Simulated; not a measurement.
# HfB2/SiC/Mg: conductance for both polarities, part 5 of 7

Wanted: the change of resistance of HfB2/SiC/Mg with the barrier's polarity. The lower electrode is HfB2 AlB2(0001), the upper one Mg hcp(0001); the barrier is SiC zinc blende(111) (whole bilayers). In the first transport cell, after relaxation, the nearest pair of electrode and barrier is Hf–C at 2.19 Å, along the normal, at the lower face and Mg–Si at 3.02 Å, at a slant, at the upper one. All share a net of side 3.15 Å, which strains the lower electrode by +0.0 %, the upper one by -1.2 % and the barrier by +1.7 %, against typed lattice constants near PBE's. The first steps treat the bulk electrodes alone.

PBE DFT, plane waves, PAW files (the session's first sound run).

So far, transmission at the Fermi level (a spin, zone mean): step 5 (the open system: T(E), polarity C face on the lower electrode, gap between the …) 5.3e-5; step 6 (conductance on a fine mesh, polarity C face on the lower electrode, gap between …) 2.3e-4. Also channels of the lower lead: step 5 0.340; step 6 0.321.

## 7. Relaxing the interfaces, box 42.3 Å, polarity Si face on the lower electrode

This step: PBE DFT, plane waves, PAW files.

System of this step: HfB2/SiC/Mg. The cell holds 18 atoms: 4 B, 2 Hf, 4 Si, 4 C and 4 Mg. Cell: a = 3.150 Å, b = 3.150 Å, c = 42.339 Å, α = 90.0°, β = 90.0°, γ = 120.0°. Vacuum lies along c.

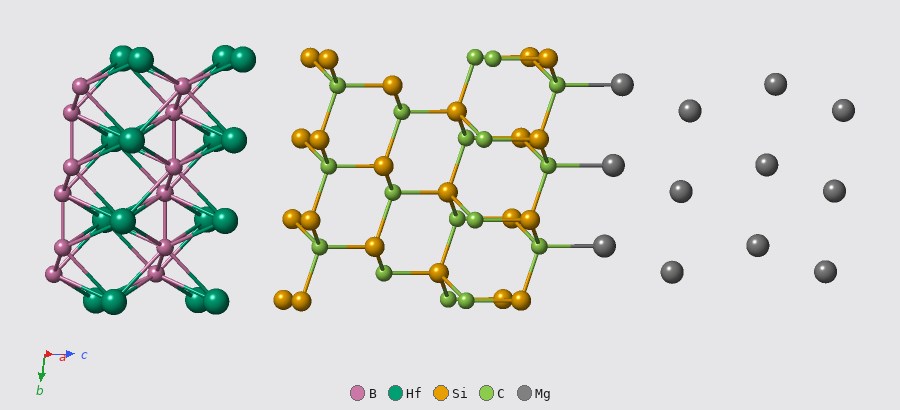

The cell of this step (boron pink, hafnium teal, silicon orange, carbon green, magnesium grey). Bonds to atoms that aren't drawn are left out. 1×3×1 cells are drawn. Some periodic images of atoms are drawn too.

The new interface needs a relaxation of its own, since bond lengths at the faces set the dipole and the overlap. A short slab in vacuum serves: only the barrier and the layers next to it are taken over, and later cells can add or drop layers in the barrier's middle. The dipole correction removes the field that unlike faces would set up across the vacuum.

input.yaml

```yaml
crystal:
  lattice:
    - [3.15, 0.0, 0.0]
    - [-1.575, 2.7279800219, 0.0]
    - [0.0, 0.0, 42.3387015046]
  atoms:
    - { symbol: B, position: [0.33333333, 0.66666667, 0.1889524174] }
    - { symbol: B, position: [0.66666667, 0.33333333, 0.1889524174] }
    - { symbol: Hf, position: [0.0, 0.0, 0.2301676635] }
    - { symbol: B, position: [0.33333333, 0.66666667, 0.2713829095] }
    - { symbol: B, position: [0.66666667, 0.33333333, 0.2713829095] }
    - { symbol: Hf, position: [0.0, 0.0, 0.3125981556] }
    - { symbol: Si, position: [0.0, 0.0, 0.3813295974] }
    - { symbol: C, position: [0.66666667, 0.33333333, 0.3960830916] }
    - { symbol: Si, position: [0.66666667, 0.33333333, 0.4403435741] }
    - { symbol: C, position: [0.33333333, 0.66666667, 0.4550970683] }
    - { symbol: Si, position: [0.33333333, 0.66666667, 0.4993575508] }
    - { symbol: C, position: [0.0, 0.0, 0.514111045] }
    - { symbol: Si, position: [0.0, 0.0, 0.5583715275] }
    - { symbol: C, position: [0.66666667, 0.33333333, 0.5731250216] }
    - { symbol: Mg, position: [0.66666667, 0.33333333, 0.6255593175] }
    - { symbol: Mg, position: [0.33333333, 0.66666667, 0.6873887392] }
    - { symbol: Mg, position: [0.66666667, 0.33333333, 0.7492181609] }
    - { symbol: Mg, position: [0.33333333, 0.66666667, 0.8110475826] }
kpoints:
  mp_grid: { grid: [8, 8, 1] }
scf:
  occupations: { method: fermi_dirac, width: 0.1 }
  max_iter: 150
hamiltonian:
  xc: pbe
efield:
  axis: 3
  dipole_correction: true
relax:
  f_tol: 0.04
  max_steps: 90
output:
  forces: true
```

Run with:

```bash
dft run input.yaml --threads 4 --pin off --max-ram 10240MiB --backend cpu --events-out ev --progress --plain --runs-dir out
```

Numbers of over 12 decimals in the logs are rounded to 6 here.

Log:

```text
[...]
Crystal: 18 atoms, lattice volume = 363.822 Å³
Basis set: ecut = 420 eV, 7029 PW (Γ), exchange–correlation on 48×48×576 points (8 copies of the dense FFT grid, shifted against one another)
Bands: 86, of which v1, the nominal top of the filled ones, is band 68 counted from 1 (67 counted from 0)
Symmetry: 6 space group operations
[...]
k-points: 10 of 64 (time reversal used)
[...]
SCF iter   1: F=—  HF=-43310.948473 eV  |F-HF|=—  |Δ(HF+E_count)|=         —  Δρ=8.33e-3  dr2=1.91e1  ethr=1.77e-3  p=0.078 e·Å  D=3.86e-2 V/Å  ΔV_dip=-1.63 eV  dr2_dipole=2.33e1  V_vac-E_F(+/−)=4.11/5.74 eV  ⟨swp⟩=13.0  Hψ=5252  notcnv=0  defer=35
[...]
SCF iter   8: F=-43310.679825 eV  HF=-43310.679836 eV  |F-HF|=1.15e-5  |Δ(HF+E_count)|=   1.09e-6  Δρ=1.05e-5  dr2=6.59e-6  ethr=2.94e-8  p=0.120 e·Å  D=5.96e-2 V/Å  ΔV_dip=-2.52 eV  dr2_dipole=5.24e-6  V_vac-E_F(+/−)=3.69/6.22 eV  ⟨swp⟩=4.0  Hψ=2690  notcnv=0
[...]
SCF 1 converged in 8 iterations: F = -43310.679825 eV  dr2 = 6.59e-6
[...]
relax step   1: F+E_penalty+E_count = -43310.67982480 eV  Δ(F+E_penalty+E_count) = +0.000e0 eV  max|allowed force component| = 1.701e0 eV/Å  Δτ_max = 0.0000 Å  (8 SCF iters, dr2 threshold 4.00e-5 eV, accepted)
[...]
SCF iter   1: F=—  HF=-43311.046187 eV  |F-HF|=—  |Δ(HF+E_count)|=         —  Δρ=1.12e-2  dr2=4.52e0  ethr=3.10e-3  p=0.120 e·Å  D=5.96e-2 V/Å  ΔV_dip=-2.52 eV  dr2_dipole=1.02e0  V_vac-E_F(+/−)=3.69/6.22 eV  ⟨swp⟩=6.0  Hψ=2623  notcnv=0  defer=26
[...]
SCF iter   7: F=-43310.831357 eV  HF=-43310.831426 eV  |F-HF|=6.88e-5  |Δ(HF+E_count)|=   9.39e-5  Δρ=7.12e-5  dr2=4.54e-5  ethr=7.35e-8  p=0.109 e·Å  D=5.42e-2 V/Å  ΔV_dip=-2.30 eV  dr2_dipole=4.72e-5  V_vac-E_F(+/−)=3.72/6.01 eV  ⟨swp⟩=4.1  Hψ=3607  notcnv=0
[...]
SCF 2 converged in 7 iterations: F = -43310.831357 eV  dr2 = 4.54e-5
relax step   2: F+E_penalty+E_count = -43310.83135683 eV  Δ(F+E_penalty+E_count) = -1.515e-1 eV  max|allowed force component| = 7.045e-1 eV/Å  Δτ_max = 0.1948 Å  (7 SCF iters, dr2 threshold 1.00e-4 eV, accepted)
[...]
SCF iter   6: F=-43310.855662 eV  HF=-43310.855702 eV  |F-HF|=3.99e-5  |Δ(HF+E_count)|=   1.61e-5  Δρ=4.70e-5  dr2=2.44e-5  ethr=2.28e-8  p=0.108 e·Å  D=5.37e-2 V/Å  ΔV_dip=-2.27 eV  dr2_dipole=1.82e-5  V_vac-E_F(+/−)=3.72/6.00 eV  ⟨swp⟩=4.9  Hψ=3658  notcnv=0
SCF 3 converged in 6 iterations: F = -43310.855662 eV  dr2 = 2.44e-5
relax step   3: F+E_penalty+E_count = -43310.85566205 eV  Δ(F+E_penalty+E_count) = -2.431e-2 eV  max|allowed force component| = 3.243e-1 eV/Å  Δτ_max = 0.0719 Å  (6 SCF iters, dr2 threshold 3.10e-5 eV, accepted)
[...]
relax step   4: F+E_penalty+E_count = -43310.86403479 eV  Δ(F+E_penalty+E_count) = -8.373e-3 eV  max|allowed force component| = 6.795e-2 eV/Å  Δτ_max = 0.0279 Å  (7 SCF iters, dr2 threshold 1.80e-5 eV, accepted)
SCF iter   1: F=—  HF=-43310.864342 eV  |F-HF|=—  |Δ(HF+E_count)|=         —  Δρ=2.50e-4  dr2=2.83e-3  ethr=1.39e-5  p=0.109 e·Å  D=5.45e-2 V/Å  ΔV_dip=-2.31 eV  dr2_dipole=1.24e-3  V_vac-E_F(+/−)=3.72/6.02 eV  ⟨swp⟩=2.1  Hψ=1284  notcnv=0  defer=58
[...]
SCF iter   7: F=-43310.864301 eV  HF=-43310.864301 eV  |F-HF|=5.84e-9  |Δ(HF+E_count)|=   2.49e-9  Δρ=1.02e-6  dr2=1.44e-8  ethr=7.35e-11  p=0.109 e·Å  D=5.43e-2 V/Å  ΔV_dip=-2.30 eV  dr2_dipole=5.75e-9  V_vac-E_F(+/−)=3.72/6.02 eV  ⟨swp⟩=5.1  Hψ=2963  notcnv=0
SCF 5 converged in 7 iterations: F = -43310.864301 eV  dr2 = 1.44e-8
relax step   5: F+E_penalty+E_count = -43310.86430115 eV  Δ(F+E_penalty+E_count) = -2.664e-4 eV  max|allowed force component| = 3.510e-3 eV/Å  Δτ_max = 0.0029 Å  (7 SCF iters, accepted)
SCF converged after 7 iterations
Free energy (F): -43310.864301 eV
[...]
Internal energy: -43310.657954 eV  (E = F + TS)
E sigma→0 (E₀):  -43310.761128 eV
Entropy (-TS):   -0.206347 eV (-11.464 meV/atom)
Fermi energy:    5.117362 eV
Dipole field:    D = 0.054266 V/Å  (p = 0.109108 e·Å, saw-weighted, corrected)
Work function:   Φ+ = 3.7206 eV   Φ− = 6.0182 eV
[...]
--- Forces (eV/Å), atoms counted from 1 ---
  atom   1  B     -0.00000000     0.00000000     0.00052740
  atom   2  B      0.00000000    -0.00000000     0.00019540
  atom   3  Hf     0.00000000    -0.00000000    -0.00013500
  atom   4  B     -0.00000000     0.00000000    -0.00030695
  atom   5  B      0.00000000    -0.00000000    -0.00032353
  atom   6  Hf     0.00000000    -0.00000000    -0.00162685
  atom   7  Si     0.00000000    -0.00000000    -0.00164610
  atom   8  C     -0.00000000     0.00000000     0.00083735
  atom   9  Si     0.00000000    -0.00000000    -0.00175794
  atom  10  C     -0.00000000     0.00000000     0.00351072
  atom  11  Si     0.00000000    -0.00000000     0.00094710
  atom  12  C     -0.00000000     0.00000000    -0.00116203
  atom  13  Si     0.00000000    -0.00000000     0.00074980
  atom  14  C     -0.00000000     0.00000000     0.00202073
  atom  15  Mg    -0.00000000     0.00000000    -0.00106625
  atom  16  Mg     0.00000000    -0.00000000     0.00020501
  atom  17  Mg    -0.00000000     0.00000000    -0.00073611
  atom  18  Mg     0.00000000    -0.00000000    -0.00022188
  max |Σ_I F_I| component: 1.09e-5 eV/Å
--- Relaxed structure (5 steps of the walk, 5 accepted, 0 SCFs on fresh bases) ---
  F+E_penalty+E_count = -43310.86430115 eV   max|allowed force component| = 3.510e-3 eV/Å
  atoms:
    - { symbol: B, position: [0.333333, 0.666667, 0.192061] }
    - { symbol: B, position: [0.666667, 0.333333, 0.192071] }
[...]
- { symbol: B, position: [0.333333, 0.666667, 0.272486] }
    - { symbol: B, position: [0.666667, 0.333333, 0.272572] }
[...]
- { symbol: Si, position: [-1.874634961418678e-17, 1.439177995267417e-17, 0.381071] }
    - { symbol: C, position: [0.666667, 0.333333, 0.396039] }
    - { symbol: Si, position: [0.666667, 0.333333, 0.441125] }
    - { symbol: C, position: [0.333333, 0.666667, 0.455500] }
    - { symbol: Si, position: [0.333333, 0.666667, 0.500750] }
    - { symbol: C, position: [-1.8212224981988824e-17, 1.439177995267417e-17, 0.514927] }
    - { symbol: Si, position: [-1.748272815213541e-17, 1.4391779952674174e-17, 0.560654] }
    - { symbol: C, position: [0.666667, 0.333333, 0.573227] }
    - { symbol: Mg, position: [0.666667, 0.333333, 0.624121] }
    - { symbol: Mg, position: [0.333333, 0.666667, 0.684033] }
    - { symbol: Mg, position: [0.666667, 0.333333, 0.744111] }
    - { symbol: Mg, position: [0.333333, 0.666667, 0.806040] }
```

It took 36 s on 4 threads of Arm Neoverse V1, shared host; peak memory 1.1 GiB; 2.4 min of CPU time.

Step by step:

| step | energy less that of the first step (eV) | largest force component (eV/Å) |
| --- | --- | --- |
| 1 | 0.0000 | 1.7013 |
| 2 | -0.1515 | 0.7045 |
| 3 | -0.1758 | 0.3243 |
| 4 | -0.1842 | 0.0679 |
| 5 | -0.1845 | 0.0035 |

Forces are held to the 6 operations that the run works with; a distortion that breaks them can't arise in this run.

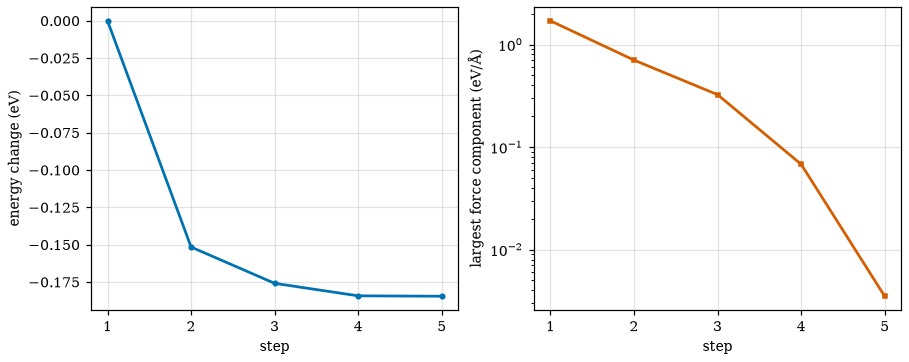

Energy and largest force along the relaxation.

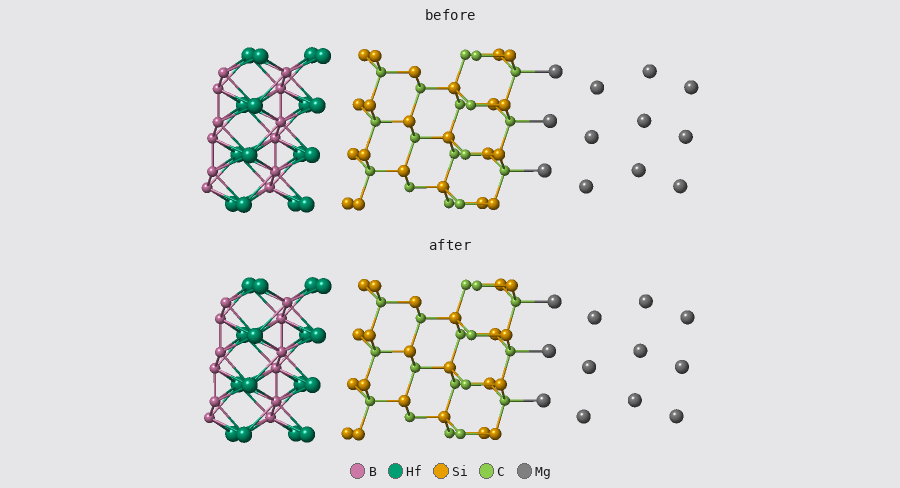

The structure before and after the relaxation, drawn at the same scale. Bonds to atoms that aren't drawn are left out.

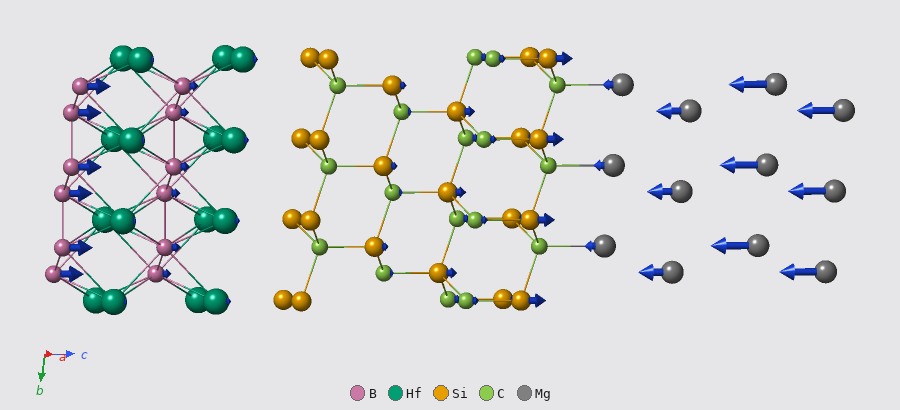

Displacements in the relaxation, exaggerated; the longest in the cell stands for 0.22 Å. Bonds to atoms that aren't drawn are left out. 1×3×1 cells are drawn. Some periodic images of atoms are drawn too.

The atoms that moved most (Å):

| atom | dx | dy | dz | length |
| --- | --- | --- | --- | --- |
| Mg17 | 0.000 | 0.000 | -0.216 | 0.216 |
| Mg18 | 0.000 | 0.000 | -0.212 | 0.212 |
| Mg16 | 0.000 | 0.000 | -0.142 | 0.142 |
| B2 | 0.000 | 0.000 | 0.132 | 0.132 |
| B1 | 0.000 | 0.000 | 0.132 | 0.132 |
| Si13 | 0.000 | 0.000 | 0.097 | 0.097 |
| Mg15 | 0.000 | 0.000 | -0.061 | 0.061 |
| Si11 | 0.000 | 0.000 | 0.059 | 0.059 |

This step gave:

```
free energy  : -43310.8643 eV
Fermi energy : 5.117 eV
```

The largest force component on a free atom ends at 0.0035 eV/Å. At one or more of this run's solves the program warned of density in the dipole ramp over its bound, where dipole, forces and levels can be off.

(Continued in part 6 of 7.)

[Logs are printed without paths, hosts, clocks, repeated set-up lines and the standing remarks that a program may print on its own settings, such as how far it seeks lower states.]

[Hosts, paths, dates, database ids (printed as entryN), source tags and the programs' standing remarks are cut or masked in the printed files.]
